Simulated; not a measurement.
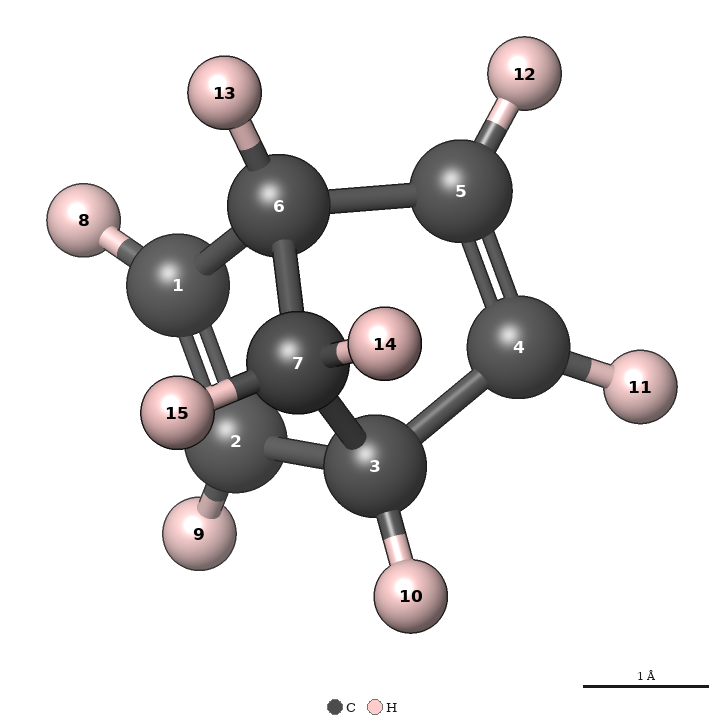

The geometry was computed by an optimisation with PBE-D4/def2-SVP. No frequency run is at hand to confirm it as a minimum.

Give these bond angles: C2–C1–C6, C2–C1–H8, C6–C1–H8, C2–C3–C4, C2–C3–C7, C2–C3–H10, C7–C3–H10, C3–C7–C6, C3–C7–H14.

| angle | degrees |
| --- | --- |
| C2–C1–C6 | 107.0 |
| C2–C1–H8 | 128.2 |
| C6–C1–H8 | 124.8 |
| C2–C3–C4 | 107.4 |
| C2–C3–C7 | 98.4 |
| C2–C3–H10 | 116.0 |
| C7–C3–H10 | 117.8 |
| C3–C7–C6 | 92.3 |
| C3–C7–H14 | 113.2 |

The run behind this (15 atoms in its input) needed 20 s on 2 threads of AMD EPYC 7R13. The host was shared, so the time is rough. The program was a development build.
